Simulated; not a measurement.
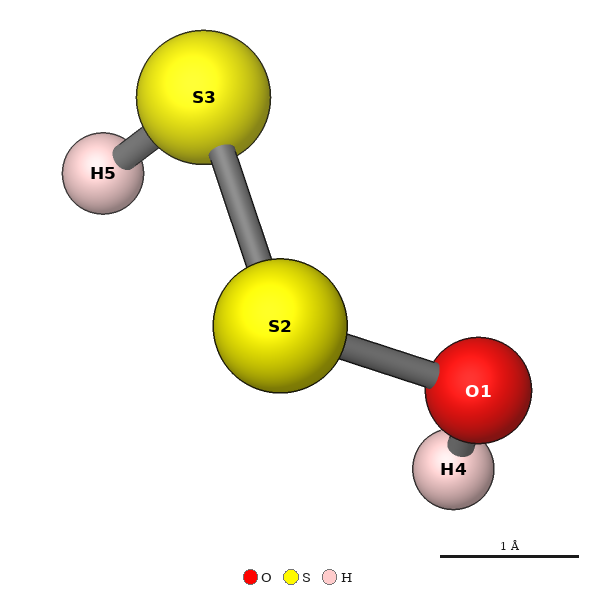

The atoms are numbered. The computed structure is the end point of a PBE0-D4/def2-TZVP optimisation. No frequency run is at hand to confirm it as a minimum.

What are the angles S2–O1–H4, O1–S2–S3, S2–S3–H5?

```json
{"angle": "S2–O1–H4", "degrees": "108.2"}
{"angle": "O1–S2–S3", "degrees": "106.3"}
{"angle": "S2–S3–H5", "degrees": "100.1"}
```

Time and hardware: the PBE0-D4/def2-TZVP relaxation behind this (5 atoms in its input) took 95 s on 2 threads of Intel Xeon at 2.5 GHz. The host was shared with other jobs. The program was a development build.
